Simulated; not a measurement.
## Molecular dynamics of GaH$_{2}$Cl$_{3}$ (part 2 of 5)

Continued. System: GaH$_{2}$Cl$_{3}$. Method: RKS PBE-D4/def2-SVP. It belongs to a series of runs on one base structure; here: dynamics from the highest image of the converged band.

Geometry of the input (Å):
```
Ga -0.3236  0.3356  -0.2661
H  1.3555  0.0644  -0.3604
Cl -1.4289  -0.4689  -1.9201
Cl -0.8553  2.1707  0.7109
H  1.1264  -0.6923  0.4488
Cl 0.1259  -1.4097  1.3869
```

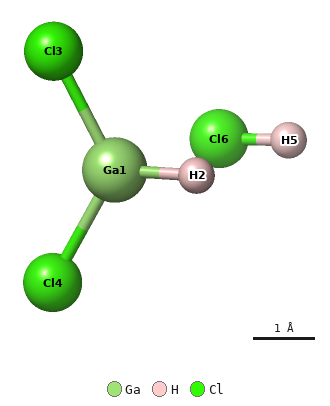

Figure 1. The geometry at step 158 of the log (ball-and-stick view, seen at a tilt; atoms are numbered from 1 in the order of the input).

Log, continued:
```
md step   113: t =    56.50 fs  T =   519.3 K  F+E_penalty+E_count = -89939.62113116 eV  E_kin = 0.268511 eV  conserved = -89939.35262013 eV  (26 SCF iters, 3 dispersion substeps)
md step   114: t =    57.00 fs  T =   524.2 K  F+E_penalty+E_count = -89939.62364226 eV  E_kin = 0.271046 eV  conserved = -89939.35259641 eV  (24 SCF iters, 3 dispersion substeps)
md step   115: t =    57.50 fs  T =   529.8 K  F+E_penalty+E_count = -89939.62651973 eV  E_kin = 0.273941 eV  conserved = -89939.35257842 eV  (24 SCF iters, 3 dispersion substeps)
md step   116: t =    58.00 fs  T =   536.7 K  F+E_penalty+E_count = -89939.63005146 eV  E_kin = 0.277480 eV  conserved = -89939.35257121 eV  (25 SCF iters, 3 dispersion substeps)
md step   117: t =    58.50 fs  T =   545.0 K  F+E_penalty+E_count = -89939.63435542 eV  E_kin = 0.281779 eV  conserved = -89939.35257682 eV  (25 SCF iters, 3 dispersion substeps)
md step   118: t =    59.00 fs  T =   554.6 K  F+E_penalty+E_count = -89939.63934362 eV  E_kin = 0.286749 eV  conserved = -89939.35259475 eV  (25 SCF iters, 3 dispersion substeps)
md step   119: t =    59.50 fs  T =   565.0 K  F+E_penalty+E_count = -89939.64473129 eV  E_kin = 0.292110 eV  conserved = -89939.35262154 eV  (24 SCF iters, 3 dispersion substeps)
md step   120: t =    60.00 fs  T =   575.3 K  F+E_penalty+E_count = -89939.65009271 eV  E_kin = 0.297441 eV  conserved = -89939.35265132 eV  (24 SCF iters, 3 dispersion substeps)
md step   121: t =    60.50 fs  T =   584.6 K  F+E_penalty+E_count = -89939.65495546 eV  E_kin = 0.302279 eV  conserved = -89939.35267675 eV  (25 SCF iters, 3 dispersion substeps)
md step   122: t =    61.00 fs  T =   592.3 K  F+E_penalty+E_count = -89939.65891782 eV  E_kin = 0.306227 eV  conserved = -89939.35269087 eV  (24 SCF iters, 3 dispersion substeps)
md step   123: t =    61.50 fs  T =   597.8 K  F+E_penalty+E_count = -89939.66176185 eV  E_kin = 0.309074 eV  conserved = -89939.35268764 eV  (24 SCF iters, 3 dispersion substeps)
md step   124: t =    62.00 fs  T =   601.2 K  F+E_penalty+E_count = -89939.66353665 eV  E_kin = 0.310870 eV  conserved = -89939.35266660 eV  (24 SCF iters, 3 dispersion substeps)
md step   125: t =    62.50 fs  T =   603.3 K  F+E_penalty+E_count = -89939.66457056 eV  E_kin = 0.311939 eV  conserved = -89939.35263198 eV  (25 SCF iters, 3 dispersion substeps)
md step   126: t =    63.00 fs  T =   605.0 K  F+E_penalty+E_count = -89939.66540210 eV  E_kin = 0.312809 eV  conserved = -89939.35259328 eV  (24 SCF iters, 3 dispersion substeps)
md step   127: t =    63.50 fs  T =   607.4 K  F+E_penalty+E_count = -89939.66663268 eV  E_kin = 0.314071 eV  conserved = -89939.35256204 eV  (25 SCF iters, 3 dispersion substeps)
md step   128: t =    64.00 fs  T =   611.6 K  F+E_penalty+E_count = -89939.66874498 eV  E_kin = 0.316196 eV  conserved = -89939.35254858 eV  (24 SCF iters, 3 dispersion substeps)
md step   129: t =    64.50 fs  T =   617.7 K  F+E_penalty+E_count = -89939.67194687 eV  E_kin = 0.319390 eV  conserved = -89939.35255727 eV  (24 SCF iters, 3 dispersion substeps)
md step   130: t =    65.00 fs  T =   625.7 K  F+E_penalty+E_count = -89939.67610347 eV  E_kin = 0.323518 eV  conserved = -89939.35258512 eV  (24 SCF iters, 3 dispersion substeps)
md step   131: t =    65.50 fs  T =   634.7 K  F+E_penalty+E_count = -89939.68078322 eV  E_kin = 0.328160 eV  conserved = -89939.35262288 eV  (25 SCF iters, 3 dispersion substeps)
md step   132: t =    66.00 fs  T =   643.5 K  F+E_penalty+E_count = -89939.68539951 eV  E_kin = 0.332741 eV  conserved = -89939.35265878 eV  (25 SCF iters, 3 dispersion substeps)
md step   133: t =    66.50 fs  T =   651.2 K  F+E_penalty+E_count = -89939.68939237 eV  E_kin = 0.336710 eV  conserved = -89939.35268278 eV  (25 SCF iters, 3 dispersion substeps)
md step   134: t =    67.00 fs  T =   657.0 K  F+E_penalty+E_count = -89939.69238507 eV  E_kin = 0.339696 eV  conserved = -89939.35268908 eV  (25 SCF iters, 3 dispersion substeps)
md step   135: t =    67.50 fs  T =   660.7 K  F+E_penalty+E_count = -89939.69427218 eV  E_kin = 0.341594 eV  conserved = -89939.35267858 eV  (25 SCF iters, 3 dispersion substeps)
md step   136: t =    68.00 fs  T =   662.5 K  F+E_penalty+E_count = -89939.69521807 eV  E_kin = 0.342563 eV  conserved = -89939.35265522 eV  (25 SCF iters, 3 dispersion substeps)
md step   137: t =    68.50 fs  T =   663.3 K  F+E_penalty+E_count = -89939.69558985 eV  E_kin = 0.342964 eV  conserved = -89939.35262616 eV  (25 SCF iters, 3 dispersion substeps)
md step   138: t =    69.00 fs  T =   663.9 K  F+E_penalty+E_count = -89939.69584609 eV  E_kin = 0.343247 eV  conserved = -89939.35259889 eV  (25 SCF iters, 3 dispersion substeps)
md step   139: t =    69.50 fs  T =   665.0 K  F+E_penalty+E_count = -89939.69641834 eV  E_kin = 0.343839 eV  conserved = -89939.35257963 eV  (25 SCF iters, 3 dispersion substeps)
md step   140: t =    70.00 fs  T =   667.3 K  F+E_penalty+E_count = -89939.69761092 eV  E_kin = 0.345039 eV  conserved = -89939.35257237 eV  (25 SCF iters, 3 dispersion substeps)
md step   141: t =    70.50 fs  T =   671.0 K  F+E_penalty+E_count = -89939.69953703 eV  E_kin = 0.346959 eV  conserved = -89939.35257842 eV  (25 SCF iters, 3 dispersion substeps)
md step   142: t =    71.00 fs  T =   676.0 K  F+E_penalty+E_count = -89939.70210005 eV  E_kin = 0.349504 eV  conserved = -89939.35259573 eV  (25 SCF iters, 3 dispersion substeps)
md step   143: t =    71.50 fs  T =   681.6 K  F+E_penalty+E_count = -89939.70502428 eV  E_kin = 0.352405 eV  conserved = -89939.35261944 eV  (25 SCF iters, 3 dispersion substeps)
md step   144: t =    72.00 fs  T =   687.2 K  F+E_penalty+E_count = -89939.70793028 eV  E_kin = 0.355287 eV  conserved = -89939.35264362 eV  (25 SCF iters, 3 dispersion substeps)
md step   145: t =    72.50 fs  T =   692.0 K  F+E_penalty+E_count = -89939.71043854 eV  E_kin = 0.357778 eV  conserved = -89939.35266067 eV  (25 SCF iters, 3 dispersion substeps)
md step   146: t =    73.00 fs  T =   695.5 K  F+E_penalty+E_count = -89939.71228513 eV  E_kin = 0.359621 eV  conserved = -89939.35266462 eV  (25 SCF iters, 3 dispersion substeps)
md step   147: t =    73.50 fs  T =   697.7 K  F+E_penalty+E_count = -89939.71341352 eV  E_kin = 0.360761 eV  conserved = -89939.35265289 eV  (25 SCF iters, 3 dispersion substeps)
md step   148: t =    74.00 fs  T =   698.9 K  F+E_penalty+E_count = -89939.71401204 eV  E_kin = 0.361384 eV  conserved = -89939.35262850 eV  (25 SCF iters, 3 dispersion substeps)
md step   149: t =    74.50 fs  T =   699.9 K  F+E_penalty+E_count = -89939.71446985 eV  E_kin = 0.361872 eV  conserved = -89939.35259830 eV  (25 SCF iters, 3 dispersion substeps)
md step   150: t =    75.00 fs  T =   701.5 K  F+E_penalty+E_count = -89939.71525932 eV  E_kin = 0.362686 eV  conserved = -89939.35257326 eV  (25 SCF iters, 3 dispersion substeps)
md step   151: t =    75.50 fs  T =   704.4 K  F+E_penalty+E_count = -89939.71676988 eV  E_kin = 0.364207 eV  conserved = -89939.35256295 eV  (25 SCF iters, 3 dispersion substeps)
md step   152: t =    76.00 fs  T =   709.0 K  F+E_penalty+E_count = -89939.71915934 eV  E_kin = 0.366587 eV  conserved = -89939.35257239 eV  (25 SCF iters, 3 dispersion substeps)
md step   153: t =    76.50 fs  T =   715.0 K  F+E_penalty+E_count = -89939.72228033 eV  E_kin = 0.369681 eV  conserved = -89939.35259904 eV  (25 SCF iters, 3 dispersion substeps)
md step   154: t =    77.00 fs  T =   721.6 K  F+E_penalty+E_count = -89939.72571787 eV  E_kin = 0.373084 eV  conserved = -89939.35263407 eV  (25 SCF iters, 3 dispersion substeps)
md step   155: t =    77.50 fs  T =   727.7 K  F+E_penalty+E_count = -89939.72892415 eV  E_kin = 0.376258 eV  conserved = -89939.35266605 eV  (26 SCF iters, 3 dispersion substeps)
md step   156: t =    78.00 fs  T =   732.5 K  F+E_penalty+E_count = -89939.73139703 eV  E_kin = 0.378712 eV  conserved = -89939.35268472 eV  (26 SCF iters, 3 dispersion substeps)
md step   157: t =    78.50 fs  T =   735.2 K  F+E_penalty+E_count = -89939.73283824 eV  E_kin = 0.380153 eV  conserved = -89939.35268492 eV  (25 SCF iters, 3 dispersion substeps)
md step   158: t =    79.00 fs  T =   736.1 K  F+E_penalty+E_count = -89939.73323807 eV  E_kin = 0.380571 eV  conserved = -89939.35266716 eV  (25 SCF iters, 3 dispersion substeps)
md step   159: t =    79.50 fs  T =   735.4 K  F+E_penalty+E_count = -89939.73287048 eV  E_kin = 0.380234 eV  conserved = -89939.35263661 eV  (25 SCF iters, 3 dispersion substeps)
md step   160: t =    80.00 fs  T =   734.2 K  F+E_penalty+E_count = -89939.73221153 eV  E_kin = 0.379610 eV  conserved = -89939.35260132 eV  (25 SCF iters, 3 dispersion substeps)
md step   161: t =    80.50 fs  T =   733.5 K  F+E_penalty+E_count = -89939.73181283 eV  E_kin = 0.379243 eV  conserved = -89939.35257016 eV  (26 SCF iters, 3 dispersion substeps)
md step   162: t =    81.00 fs  T =   734.2 K  F+E_penalty+E_count = -89939.73216504 eV  E_kin = 0.379615 eV  conserved = -89939.35255009 eV  (25 SCF iters, 3 dispersion substeps)
md step   163: t =    81.50 fs  T =   737.0 K  F+E_penalty+E_count = -89939.73358473 eV  E_kin = 0.381039 eV  conserved = -89939.35254556 eV  (21 SCF iters, 3 dispersion substeps)
md step   164: t =    82.00 fs  T =   741.9 K  F+E_penalty+E_count = -89939.73614318 eV  E_kin = 0.383586 eV  conserved = -89939.35255759 eV  (25 SCF iters, 3 dispersion substeps)
md step   165: t =    82.50 fs  T =   748.6 K  F+E_penalty+E_count = -89939.73964964 eV  E_kin = 0.387066 eV  conserved = -89939.35258373 eV  (26 SCF iters, 3 dispersion substeps)
md step   166: t =    83.00 fs  T =   756.4 K  F+E_penalty+E_count = -89939.74369109 eV  E_kin = 0.391073 eV  conserved = -89939.35261835 eV  (25 SCF iters, 3 dispersion substeps)
md step   167: t =    83.50 fs  T =   764.1 K  F+E_penalty+E_count = -89939.74772257 eV  E_kin = 0.395069 eV  conserved = -89939.35265313 eV  (25 SCF iters, 3 dispersion substeps)
md step   168: t =    84.00 fs  T =   770.8 K  F+E_penalty+E_count = -89939.75119506 eV  E_kin = 0.398515 eV  conserved = -89939.35268006 eV  (25 SCF iters, 3 dispersion substeps)
md step   169: t =    84.50 fs  T =   775.6 K  F+E_penalty+E_count = -89939.75369094 eV  E_kin = 0.401000 eV  conserved = -89939.35269132 eV  (25 SCF iters, 3 dispersion substeps)
md step   170: t =    85.00 fs  T =   778.2 K  F+E_penalty+E_count = -89939.75504041 eV  E_kin = 0.402357 eV  conserved = -89939.35268334 eV  (25 SCF iters, 3 dispersion substeps)
md step   171: t =    85.50 fs  T =   778.9 K  F+E_penalty+E_count = -89939.75537654 eV  E_kin = 0.402719 eV  conserved = -89939.35265793 eV  (25 SCF iters, 3 dispersion substeps)
md step   172: t =    86.00 fs  T =   778.4 K  F+E_penalty+E_count = -89939.75510464 eV  E_kin = 0.402482 eV  conserved = -89939.35262238 eV  (26 SCF iters, 3 dispersion substeps)
md step   173: t =    86.50 fs  T =   777.9 K  F+E_penalty+E_count = -89939.75478375 eV  E_kin = 0.402196 eV  conserved = -89939.35258812 eV  (26 SCF iters, 3 dispersion substeps)
md step   174: t =    87.00 fs  T =   778.2 K  F+E_penalty+E_count = -89939.75494964 eV  E_kin = 0.402383 eV  conserved = -89939.35256643 eV  (25 SCF iters, 3 dispersion substeps)
md step   175: t =    87.50 fs  T =   780.2 K  F+E_penalty+E_count = -89939.75594120 eV  E_kin = 0.403377 eV  conserved = -89939.35256413 eV  (25 SCF iters, 3 dispersion substeps)
md step   176: t =    88.00 fs  T =   783.7 K  F+E_penalty+E_count = -89939.75779566 eV  E_kin = 0.405215 eV  conserved = -89939.35258080 eV  (25 SCF iters, 3 dispersion substeps)
md step   177: t =    88.50 fs  T =   788.4 K  F+E_penalty+E_count = -89939.76025364 eV  E_kin = 0.407644 eV  conserved = -89939.35260931 eV  (26 SCF iters, 3 dispersion substeps)
md step   178: t =    89.00 fs  T =   793.4 K  F+E_penalty+E_count = -89939.76286851 eV  E_kin = 0.410230 eV  conserved = -89939.35263897 eV  (25 SCF iters, 3 dispersion substeps)
md step   179: t =    89.50 fs  T =   797.8 K  F+E_penalty+E_count = -89939.76517165 eV  E_kin = 0.412512 eV  conserved = -89939.35265974 eV  (25 SCF iters, 3 dispersion substeps)
md step   180: t =    90.00 fs  T =   801.0 K  F+E_penalty+E_count = -89939.76682891 eV  E_kin = 0.414163 eV  conserved = -89939.35266581 eV  (25 SCF iters, 3 dispersion substeps)
md step   181: t =    90.50 fs  T =   802.8 K  F+E_penalty+E_count = -89939.76773451 eV  E_kin = 0.415078 eV  conserved = -89939.35265666 eV  (25 SCF iters, 3 dispersion substeps)
md step   182: t =    91.00 fs  T =   803.4 K  F+E_penalty+E_count = -89939.76802217 eV  E_kin = 0.415386 eV  conserved = -89939.35263637 eV  (25 SCF iters, 3 dispersion substeps)
md step   183: t =    91.50 fs  T =   803.4 K  F+E_penalty+E_count = -89939.76800318 eV  E_kin = 0.415391 eV  conserved = -89939.35261170 eV  (25 SCF iters, 3 dispersion substeps)
md step   184: t =    92.00 fs  T =   803.6 K  F+E_penalty+E_count = -89939.76806090 eV  E_kin = 0.415471 eV  conserved = -89939.35258994 eV  (26 SCF iters, 3 dispersion substeps)
md step   185: t =    92.50 fs  T =   804.5 K  F+E_penalty+E_count = -89939.76853586 eV  E_kin = 0.415959 eV  conserved = -89939.35257708 eV  (26 SCF iters, 3 dispersion substeps)
md step   186: t =    93.00 fs  T =   806.6 K  F+E_penalty+E_count = -89939.76963021 eV  E_kin = 0.417054 eV  conserved = -89939.35257667 eV  (25 SCF iters, 3 dispersion substeps)
md step   187: t =    93.50 fs  T =   809.9 K  F+E_penalty+E_count = -89939.77135036 eV  E_kin = 0.418761 eV  conserved = -89939.35258927 eV  (26 SCF iters, 3 dispersion substeps)
md step   188: t =    94.00 fs  T =   814.0 K  F+E_penalty+E_count = -89939.77349746 eV  E_kin = 0.420885 eV  conserved = -89939.35261245 eV  (25 SCF iters, 3 dispersion substeps)
md step   189: t =    94.50 fs  T =   818.2 K  F+E_penalty+E_count = -89939.77570669 eV  E_kin = 0.423066 eV  conserved = -89939.35264085 eV  (25 SCF iters, 3 dispersion substeps)
md step   190: t =    95.00 fs  T =   821.7 K  F+E_penalty+E_count = -89939.77753125 eV  E_kin = 0.424864 eV  conserved = -89939.35266767 eV  (26 SCF iters, 3 dispersion substeps)
md step   191: t =    95.50 fs  T =   823.7 K  F+E_penalty+E_count = -89939.77855451 eV  E_kin = 0.425869 eV  conserved = -89939.35268516 eV  (26 SCF iters, 3 dispersion substeps)
md step   192: t =    96.00 fs  T =   823.6 K  F+E_penalty+E_count = -89939.77851089 eV  E_kin = 0.425824 eV  conserved = -89939.35268700 eV  (25 SCF iters, 3 dispersion substeps)
md step   193: t =    96.50 fs  T =   821.4 K  F+E_penalty+E_count = -89939.77738245 eV  E_kin = 0.424712 eV  conserved = -89939.35267058 eV  (25 SCF iters, 3 dispersion substeps)
md step   194: t =    97.00 fs  T =   817.7 K  F+E_penalty+E_count = -89939.77543741 eV  E_kin = 0.422799 eV  conserved = -89939.35263857 eV  (26 SCF iters, 3 dispersion substeps)
md step   195: t =    97.50 fs  T =   813.5 K  F+E_penalty+E_count = -89939.77318549 eV  E_kin = 0.420586 eV  conserved = -89939.35259916 eV  (25 SCF iters, 3 dispersion substeps)
md step   196: t =    98.00 fs  T =   809.8 K  F+E_penalty+E_count = -89939.77124765 eV  E_kin = 0.418683 eV  conserved = -89939.35256418 eV  (25 SCF iters, 3 dispersion substeps)
md step   197: t =    98.50 fs  T =   807.7 K  F+E_penalty+E_count = -89939.77017190 eV  E_kin = 0.417627 eV  conserved = -89939.35254510 eV  (25 SCF iters, 3 dispersion substeps)
md step   198: t =    99.00 fs  T =   807.9 K  F+E_penalty+E_count = -89939.77025588 eV  E_kin = 0.417707 eV  conserved = -89939.35254863 eV  (25 SCF iters, 3 dispersion substeps)
md step   199: t =    99.50 fs  T =   810.1 K  F+E_penalty+E_count = -89939.77144385 eV  E_kin = 0.418870 eV  conserved = -89939.35257391 eV  (25 SCF iters, 3 dispersion substeps)
these checks for a lower state are left out or cut short: starts, cluster_reference, orbital_swaps, neighbouring_geometries, increment
1056 factors; their error is unknown
mean field -89939.60291691 eV, -3305.2194439440 hartree, gradient 1.3e-5 eV, S^2 0.000000; 0 other end points of the search recorded, 0 dependent functions left out
the calculation of the forces begins
reference -89939.60295407 eV, -3305.2194453096 hartree; 42, 42 occupied and 54, 54 virtual orbitals, 1056 factors
1056 factors; their error is unknown
mean field -89939.60291691 eV, -3305.2194439440 hartree, gradient 1.3e-5 eV, S^2 0.000000; 1 other end points of the search recorded, 0 dependent functions left out
the calculation of the forces begins
reference -89939.60295407 eV, -3305.2194453096 hartree; 42, 42 occupied and 54, 54 virtual orbitals, 1056 factors
md step   200: t =   100.00 fs  T =   813.7 K  F+E_penalty+E_count = -89939.77334047 eV  E_kin = 0.420728 eV  conserved = -89939.35261264 eV  (25 SCF iters, 3 dispersion substeps)
```

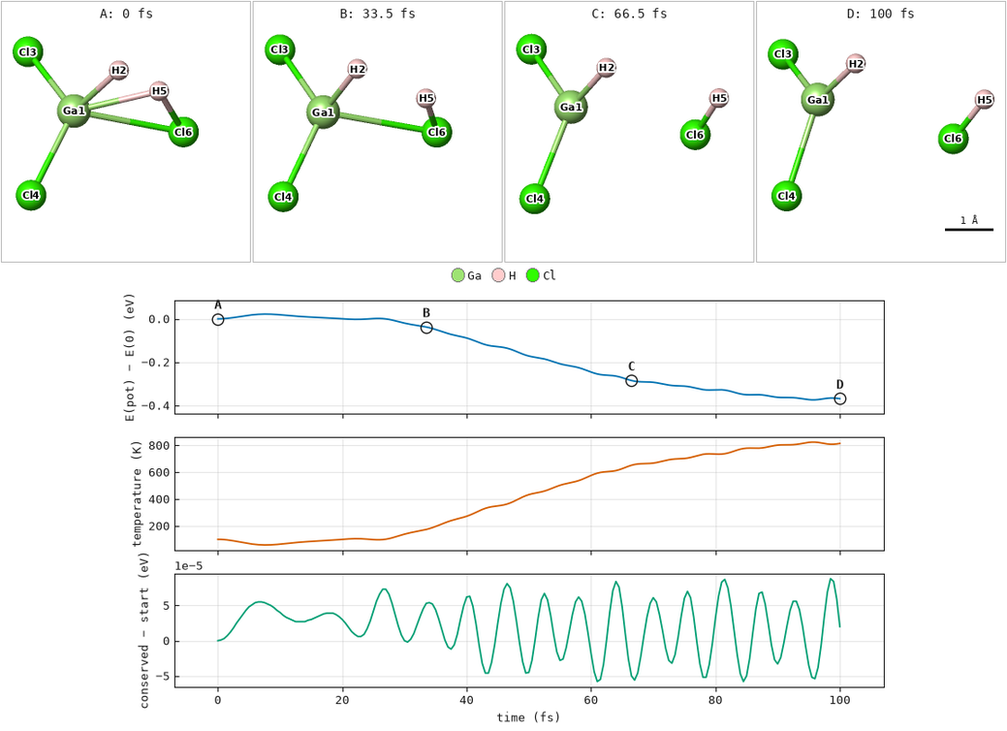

Figure 2. Frames of the molecular dynamics (ball-and-stick, seen at a tilt) above the curves, on which the letters mark them. The trajectory kept here has 201 frames over 100 fs. The temperature starts at 100 K, ranges from 58 to 824 K and averages 682 K over the second half. The potential energy ends 0.369 eV below its first value. The conserved quantity stays within 0.00015 eV. After an unweighted best fit of the last frame on the first, the root-mean-square displacement is 0.70 Å, and H5 has moved furthest (1.35 Å).

```
Total energy: -89939.77337763 eV, -3305.2257082599 hartree
Atom 0 at    -0.164651     0.576600    -0.535875 Å, force    -0.545657    -0.274391     0.057333 eV/Å
Atom 1 at     1.367283     0.448015    -0.675427 Å, force     0.251619    -0.048286    -0.101132 eV/Å
Atom 2 at    -1.573963    -0.527022    -1.806336 Å, force     0.333209     0.302119     0.312841 eV/Å
Atom 3 at    -0.999676     2.071829     0.794505 Å, force    -0.010405    -0.118523    -0.135718 eV/Å
Atom 4 at     1.313268    -1.990943     1.409959 Å, force     0.448456    -0.095356    -0.123431 eV/Å
Atom 5 at     0.097050    -1.700579     1.701736 Å, force    -0.477221     0.234437    -0.009893 eV/Å
Dipole moment:     0.617766    -0.317627     0.130691 e Å
```

Trajectory as extended XYZ (Å, eV, eV/Å), 114 of the 201 frames kept, from step=0 to step=200:
```
6
Properties=species:S:1:pos:R:3:forces:R:3 step=0 time_fs=0.0 energy=-89939.40434 temperature=100.0
Ga   -0.3236    0.3356   -0.2661    0.0005  -0.0032   0.0026
H     1.3555    0.0644   -0.3604    0.0007   0.0017  -0.0017
Cl   -1.4289   -0.4689   -1.9201   -0.0008   0.0004  -0.0017
Cl   -0.8553    2.1707    0.7109   -0.0004   0.0020  -0.0002
H     1.1264   -0.6923    0.4488    0.0005  -0.0007   0.0008
Cl    0.1259   -1.4097    1.3869   -0.0005  -0.0001   0.0001
6
Properties=species:S:1:pos:R:3:forces:R:3 step=2 time_fs=1.0 energy=-89939.40331 temperature=98.0
Ga   -0.3253    0.3360   -0.2656   -0.0096   0.0107  -0.0240
H     1.3504    0.0668   -0.3447    0.0303   0.0222  -0.0793
Cl   -1.4280   -0.4700   -1.9215    0.0033   0.0050   0.0100
Cl   -0.8534    2.1708    0.7113   -0.0152   0.0182   0.0088
H     1.1176   -0.7012    0.4463    0.0439   0.0110   0.0320
Cl    0.1269   -1.4092    1.3865   -0.0528  -0.0672   0.0525
6
Properties=species:S:1:pos:R:3:forces:R:3 step=4 time_fs=2.0 energy=-89939.40048 temperature=92.6
Ga   -0.3270    0.3364   -0.2651   -0.0151   0.0242  -0.0516
H     1.3456    0.0694   -0.3299    0.0565   0.0425  -0.1522
Cl   -1.4271   -0.4711   -1.9229    0.0070   0.0094   0.0216
Cl   -0.8516    2.1709    0.7117   -0.0304   0.0345   0.0181
H     1.1093   -0.7100    0.4441    0.0854   0.0227   0.0592
Cl    0.1279   -1.4088    1.3862   -0.1034  -0.1333   0.1048
```

The PBE-D4/def2-SVP dynamics run behind this (6 atoms in its input) needed 5.7 min on 2 threads of Arm Neoverse V1, with a peak memory of 0.14 GiB. The command was `dft run input.yaml --threads 2 --pin off --max-ram 3072MiB --backend cpu --events-out ev --progress --plain --runs-dir out`. The host was shared, and the program was a development build.
